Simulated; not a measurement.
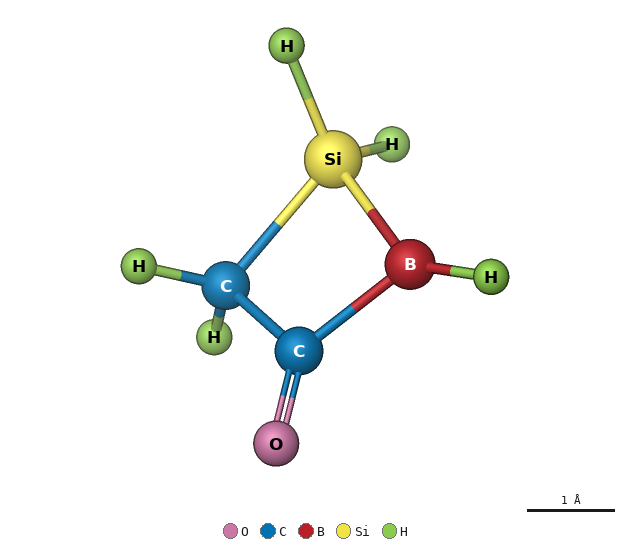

The structure as it stands in the input.

Input file:

```yaml
crystal:
  periodic: [false, false, false]
  atoms:
    - {symbol: O, position_ang: [-1.798606, 0.799576, 1.433380]}
    - {symbol: C, position_ang: [-0.876560, 0.342796, 0.807410]}
    - {symbol: B, position_ang: [0.263933, -0.752871, 1.242613]}
    - {symbol: Si, position_ang: [0.991925, -0.506948, -0.637878]}
    - {symbol: C, position_ang: [-0.499928, 0.686365, -0.648306]}
    - {symbol: H, position_ang: [0.398303, -1.319051, 2.280295]}
    - {symbol: H, position_ang: [2.320180, 0.143919, -0.799344]}
    - {symbol: H, position_ang: [0.882632, -1.654131, -1.579576]}
    - {symbol: H, position_ang: [-1.318532, 0.456187, -1.337132]}
    - {symbol: H, position_ang: [-0.280248, 1.752958, -0.758464]}
basis:
  gaussian: {orbitals: def2-SVP}
hamiltonian: {xc: {name: revPBE}, dispersion: d3bjatm}
md: {timestep: 0.5 fs, n_steps: 50, ensemble: nvt_langevin, temperature: 700, initial_velocities: maxwell_boltzmann, friction: 0.01, seed: 718}
```

Command:

```sh
dft run in.yaml --threads 2 --pin off --events-out ev --progress --plain --max-ram 4352MiB
```

What the program printed (its end):

```
mean field -12744.58219700 eV, -468.3547571517 hartree, gradient 2.0e-5 eV, S^2 0.000000; 2 other end points of the search recorded, 0 dependent functions left out
the calculation of the forces begins
reference -12744.58223959 eV, -468.3547587168 hartree; 22, 22 occupied and 77, 77 virtual orbitals, 1099 factors
md step    50: t =    25.00 fs  T =   424.1 K  F+E_penalty+E_count = -12745.12652750 eV  E_kin = 0.548170 eV  (45 SCF iters, 3 dispersion substeps)
Total energy: -12745.12657009 eV, -468.3747624937 hartree
Atom 0 at    -1.803714     0.953710     1.361073 Å, force    -0.128472    -0.125542     0.887290 eV/Å
Atom 1 at    -0.854375     0.404345     0.830917 Å, force     0.099775    -0.110163     0.656786 eV/Å
Atom 2 at     0.206014    -0.886801     1.262888 Å, force    -0.442892     1.942765    -1.763658 eV/Å
Atom 3 at     0.972633    -0.599282    -0.616114 Å, force    -0.928418    -0.501654     0.001632 eV/Å
Atom 4 at    -0.546523     0.670986    -0.642057 Å, force     1.727688    -0.968400     0.544993 eV/Å
Atom 5 at     0.032462    -1.810088     1.940480 Å, force    -0.176573    -0.947724     1.095216 eV/Å
Atom 6 at     2.288666    -0.041383    -0.943407 Å, force     0.538111     0.428303    -0.108807 eV/Å
Atom 7 at     0.810441    -1.881791    -1.393898 Å, force    -0.020528     0.012338    -0.136125 eV/Å
Atom 8 at    -1.517009     0.590890    -1.088494 Å, force    -0.881814    -0.394754    -1.273064 eV/Å
Atom 9 at    -0.182232     1.680546    -0.848243 Å, force     0.213123     0.664831     0.095739 eV/Å
Dipole moment:     0.338966    -0.084473    -0.179970 e Å
```

The calculation finished and met its thresholds.

The calculation behind this (10 atoms in its input) took 2.4 min on 2 threads of Arm Neoverse N1. The host was shared, and the program was a development build.
